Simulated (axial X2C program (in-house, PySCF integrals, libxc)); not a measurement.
**Relativistic diatomic calculation, with input and output: SgNa⁺**

SgNa⁺, single determinant with Ω = 0. Computed at this level: r2SCAN, two-component X2C with atomic mean-field Coulomb and Gaunt terms, Sg dyall-cv3z, Na dyall-cv3z (cores contracted) (axial X2C program (in-house, PySCF integrals, libxc)).

### Summary

```
                 quantity                      value
                  outcome                  converged
           bond length rₑ                    3.260 Å
                       ωₑ                 123.1 cm⁻¹
    energy at the minimum       −40828.07799 hartree
depth below the fragments                    0.11 eV
                 hardware  1 CPU thread, shared host
                wall time                      5.9 s
```

### Remarks

Limits: 7 of the 10 points asked for were kept.

### Input
```
{"zs": [106, 11], "q": 1, "bas": ["dyall-cv3z", "dyall-cv3z"], "levels": ["PBE0", "HF", "r2SCAN"], "cc": true, "r0": 2.98, "thr": -1.0, "nmax": 90, "npts": 10, "nst": 2, "ntry": 6}
```

The line is the task of a batch: nuclear charges, charge, bases, the levels to run, a first guess of the distance and further settings. This report covers r2SCAN with spin-orbit coupling. The log is that of the reference distance 3.238 Å.

Launched within a batch (the task file carries these settings):
```bash
python <driver script> task.json out
```

### Output
```
two-component X2C + atomic mean field  r2SCAN
basis functions 294  fitting functions 1265  grid points 5087
iter        total energy     max residual
   1     -40828.070543112     6.89e-01
   2     -40828.077563979     6.26e-03
   3     -40828.076915936     9.51e-03
   4     -40828.077953031     7.94e-04
   5     -40828.077958609     1.14e-03
   6     -40828.077977845     1.31e-04
   7     -40828.077980530     9.29e-05
   8     -40828.077983353     2.25e-05
   9     -40828.077983487     7.52e-06
  10     -40828.077983490     8.23e-07
  11     -40828.077983490     2.30e-07
converged
one-electron -55391.44278684  Coulomb 15080.08308759  exact exchange 0.00000000  xc functional -656.28845211  nuclear repulsion 190.55609263  atomic mean-field constant -50.98592476
```

### The points of the curve

```tsv
R (Å)	E (hartree)	dipole (D; origin at the first atom, positive when the second is positive)	highest filled (eV)	lowest empty (eV)
2.947	−40828.075114	9.80	−8.82	−7.77
3.044	−40828.076755	10.27	−8.73	−7.69
3.141	−40828.077637	10.75	−8.64	−7.61
3.238	−40828.077983	11.24	−8.55	−7.53
3.351	−40828.077814	11.83	−8.45	−7.43
3.465	−40828.077238	12.42	−8.35	−7.33
3.610	−40828.076115	13.21	−8.23	−7.21
```

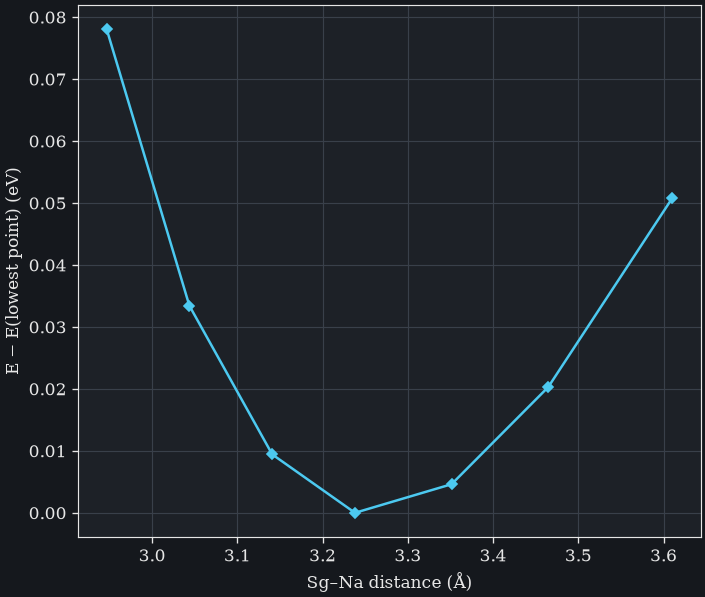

Fig. 1: Energy at 7 bond lengths, for one set of occupations held fixed; the line joins the points. A polynomial of degree 5 through 7 points gives rₑ = 3.260 Å, ωₑ = 123.1 cm⁻¹, ωₑxₑ = 0.80 cm⁻¹ and Bₑ = 0.07488 cm⁻¹. The minimum lies 0.11 eV below Sg + Na⁺, each computed as one determinant at the same level.

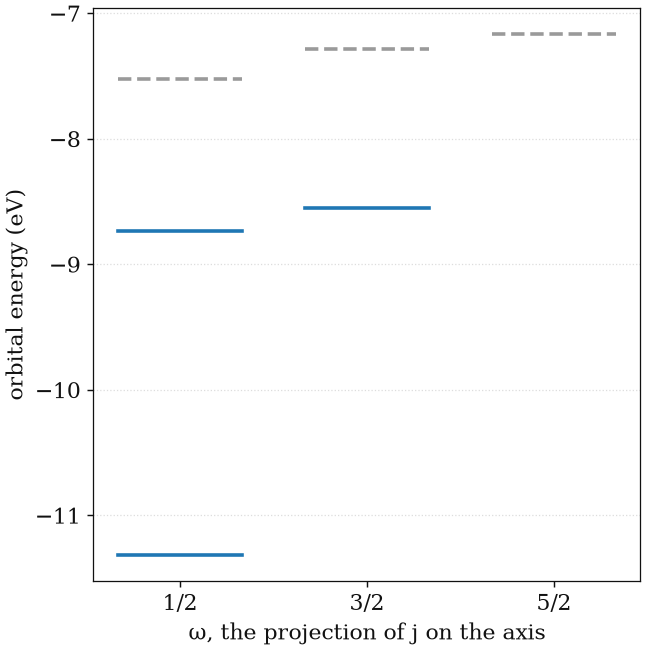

Fig. 2: Orbital energies near the frontier at 3.24 Å, filled (solid) and empty (dashed); the Kramers partners at −ω are degenerate and not drawn. The highest filled spinor (3/2; 99 % Sg d) lies at −8.55 eV, the lowest empty one (1/2; 88 % Sg d, 4 % Na s) at −7.53 eV.
